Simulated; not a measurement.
# SrF (SMILES [F][Sr]) at 6 levels

We compute a comparison of 6 runs (UHF/STO-3G, U-r2SCAN0/STO-3G, UBLYP/STO-3G, UCAM-B3LYP/STO-3G, UPBE0/STO-3G, UCCSDT(Q)/STO-3G) of SrF. 

The results are computed with an electronic-structure code.

4 further runs of the same task are left out: 4 that didn't finish.

## Step 1: The structure to begin with

SrF: 2 atoms, total charge 0, spin state doublet. SMILES: `[F][Sr]`. The Sr2–F1 distance was set to 5.204 Å, away from the relaxed value.

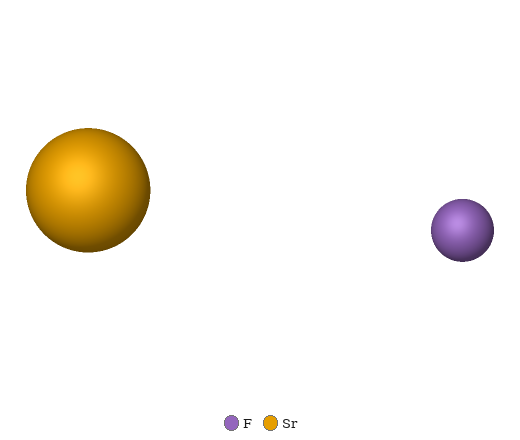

The structure, seen from a chosen angle (fluorine purple, strontium amber).

## Step 2: The energy at UHF/STO-3G (run 1)

The input, molecule.yaml:

```yaml
crystal:
  periodic: [false, false, false]
  atoms:
    - symbol: F
      position_ang: [0.000000, 0.000000, -3.191850]
    - symbol: Sr
      position_ang: [-0.000000, -0.000000, 2.012350]
basis:
  gaussian: {orbitals: STO-3G}
magnetization: {spin_polarized: true, initial_magnetization: 1}
hamiltonian: {xc: hf}
accuracy: high
```

Launch:

```
$ dft run molecule.yaml --threads 1 --pin off --max-ram 3480MiB --events-out events.jsonl --progress --plain --runs-dir runs
```

Output:

```text
Warning: RAYON_NUM_THREADS=1 ignored (pool sized by the plan → 1); use --threads N
Functional definition: HF
  name "HF"
  exchange = exact_x
  correlation = 0
339 factors; integrals over basis functions are off by at most 6.9e-9 eV
mean field evaluation 1: about -86988.8218 eV, gradient 4.0e0 eV
mean field evaluation 2: about -86988.8322 eV, gradient 4.0e0 eV
mean field evaluation 4: about -86988.8711 eV, gradient 3.2e0 eV
mean field evaluation 8: about -86853.8651 eV, gradient 2.1e1 eV
mean field evaluation 16: about -86997.6109 eV, gradient 8.8e-3 eV
mean field evaluation 32: about -86997.6109 eV, gradient 1.4e-4 eV
mean field evaluation 64: about -86997.6106 eV, gradient 1.6e-1 eV
mean field evaluation 96: about -86997.6109 eV, gradient 4.2e-4 eV
mean field -86997.61092206 eV, -3197.1032322870 hartree, gradient 3.1e-8 eV, S^2 0.750000; 3 other end points of the search recorded, 0 dependent functions left out
reference -86997.61092206 eV, -3197.1032322870 hartree; 24, 23 occupied and 3, 4 virtual orbitals, 339 factors
Total energy: -86997.61092206 eV, -3197.1032322870 hartree
```

Wall time 0.7 s (1 thread of Arm Neoverse V1, shared host).

## Step 3: The energy at U-r2SCAN0/STO-3G (run 2)

The input, run.yaml:

```yaml
crystal:
  periodic: [false, false, false]
  atoms:
    - {symbol: F, position_ang: [0.000000, 0.000000, -3.191850]}
    - {symbol: Sr, position_ang: [-0.000000, -0.000000, 2.012350]}
basis:
  gaussian:
    orbitals: STO-3G
hamiltonian:
  xc: {name: r2SCAN0}
magnetization:
  spin_polarized: true
  initial_magnetization: 1
accuracy: high
```

Launch:

```
$ dft run run.yaml --threads 1 --pin off --max-ram 3480MiB --events-out events.jsonl --progress --plain --runs-dir runs
```

Output:

```text
Warning: RAYON_NUM_THREADS=1 ignored (pool sized by the plan → 1); use --threads N
Functional definition: r2SCAN0
  name "r2SCAN0"
  parameter a = 0.25
  parameter k0 = 0.174
  parameter k1 = 0.065
  parameter a1 = 4.9479
  exchange = (1 - a)*r2scan_x(k0 = k0, k1 = k1, a1 = a1) + a*exact_x
  correlation = r2scan_c
339 factors; integrals over basis functions are off by at most 6.9e-9 eV
mean field evaluation 1: about -87040.3682 eV, gradient 4.4e0 eV
mean field evaluation 2: about -86674.1195 eV, gradient 1.3e1 eV
mean field evaluation 4: about -87040.3984 eV, gradient 4.1e0 eV
mean field evaluation 8: about -87040.3938 eV, gradient 4.1e0 eV
mean field evaluation 16: about -87049.0240 eV, gradient 7.3e-6 eV
mean field evaluation 32: about -87049.0240 eV, gradient 7.3e-7 eV
mean field -87049.02399905 eV, -3198.9926280174 hartree, gradient 1.0e-8 eV, S^2 0.750000; 3 other end points of the search recorded, 0 dependent functions left out
reference -87049.02399977 eV, -3198.9926280438 hartree; 24, 23 occupied and 3, 4 virtual orbitals, 339 factors
Total energy: -87049.02399977 eV, -3198.9926280438 hartree
```

Wall time 38 s (1 thread of Arm Neoverse V1, shared host); peak memory 0.27 GiB.

## Step 4: The energy at UBLYP/STO-3G (run 3)

The input, job.yaml:

```yaml
crystal:
  periodic: [false, false, false]
  atoms:
    - {symbol: F, position_ang: [0.000000, 0.000000, -3.191850]}
    - {symbol: Sr, position_ang: [-0.000000, -0.000000, 2.012350]}
basis:
  gaussian: {orbitals: STO-3G}
magnetization: {spin_polarized: true, initial_magnetization: 1}
hamiltonian: {xc: {name: BLYP}}
accuracy: high
```

Launch:

```
$ dft run job.yaml --threads 1 --pin off --max-ram 3480MiB --events-out events.jsonl --progress --plain --runs-dir runs
```

Output:

```text
Warning: RAYON_NUM_THREADS=1 ignored (pool sized by the plan → 1); use --threads N
Functional definition: BLYP
  name "BLYP"
  parameter beta = 0.0042
  parameter a = 0.04918
  parameter b = 0.132
  parameter c = 0.2533
  parameter d = 0.349
  exchange = b88_x(beta = beta)
  correlation = lyp_c(a = a, b = b, c = c, d = d)
339 factors; integrals over basis functions are off by at most 6.9e-9 eV
mean field evaluation 1: about -87032.2370 eV, gradient 4.1e0 eV
mean field evaluation 2: about -86668.3314 eV, gradient 1.3e1 eV
mean field evaluation 4: about -86668.8981 eV, gradient 1.2e1 eV
mean field evaluation 8: about -87041.8588 eV, gradient 5.0e-1 eV
mean field evaluation 16: about -87041.8710 eV, gradient 2.4e-3 eV
mean field evaluation 32: about -87041.8648 eV, gradient 3.5e-1 eV
mean field -87041.87124137 eV, -3198.7297690209 hartree, gradient 2.8e-8 eV, S^2 0.750003; 4 other end points of the search recorded, 0 dependent functions left out
reference -87041.87127692 eV, -3198.7297703274 hartree; 24, 23 occupied and 3, 4 virtual orbitals, 339 factors
Total energy: -87041.87127692 eV, -3198.7297703274 hartree
```

Wall time 9.3 s (1 thread of Arm Neoverse V1, shared host); peak memory 0.14 GiB.

Runs 4 to 5 aren't shown in full; the table further down has their settings and results.

## Step 5: A single-point energy at UCCSDT(Q)/STO-3G (run 6)

The input, in.yaml:

```yaml
crystal:
  periodic: [false, false, false]
  atoms:
    - {symbol: F, position_ang: [0.000000, 0.000000, -3.191850]}
    - {symbol: Sr, position_ang: [-0.000000, -0.000000, 2.012350]}
basis:
  gaussian:
    orbitals: STO-3G
accuracy: high
scf:
  omitted_lower_state_checks: [cluster_reference, increment]
magnetization:
  spin_polarized: true
  initial_magnetization: 1
correlation:
  method: ccsdt_q
  frozen_orbitals: {F: 1, Sr: 14}
```

Launch:

```
$ dft run in.yaml --threads 1 --pin off --max-ram 3480MiB --events-out events.jsonl --progress --plain --runs-dir runs
```

Output:

```text
Warning: RAYON_NUM_THREADS=1 ignored (pool sized by the plan → 1); use --threads N
[... 18 lines left out ...]
15 core orbitals not correlated: weight in the atoms' cores, before any rotation towards them, 1.000 or more for the frozen orbitals, at most 0.000 for the correlated occupied ones
[... 34 lines left out ...]
Total energy: -86998.49579418 eV, -3197.1357507376 hartree
Checks for a lower state left out: cluster_reference, increment
```

Run time: 4.8 s. Hardware: 1 thread of Arm Neoverse V1, shared host; peak memory 0.18 GiB.

## Step 6: The series

```tsv
run	level	frozen core orbitals	energy (Eh)	⟨S²⟩	wall time
1	UHF/STO-3G	–	-3197.103232	0.750	0.7 s
2	U-r2SCAN0/STO-3G	–	-3198.992628	0.750	38 s
3	UBLYP/STO-3G	–	-3198.729770	0.750	9.3 s
4	UCAM-B3LYP/STO-3G	–	-3198.936915	0.750	13 s
5	UPBE0/STO-3G	–	-3198.539626	0.750	16 s
6	UCCSDT(Q)/STO-3G	15	-3197.135751	0.750	4.8 s
```

## Step 7: What came out

| quantity | value |
| --- | --- |
| run 6: total energy | -3197.13575 Eh |
| run 6: correlation energy (15 core orbitals frozen) | -32.5 mEh |
| run 6: ⟨S²⟩ of the reference determinant | 0.750 |
| run 6: T1 diagnostic | 0.001 |

Totals of different functionals can't be ranked against each other. In runs 1, 2, 3, 4, 5, 6 the basis is minimal, so the values are rough. In runs 1, 2, 3, 4, 5, 6 relativity is left out where basis or elements ask for it. All runs together took 82 s, the longest 38 s.
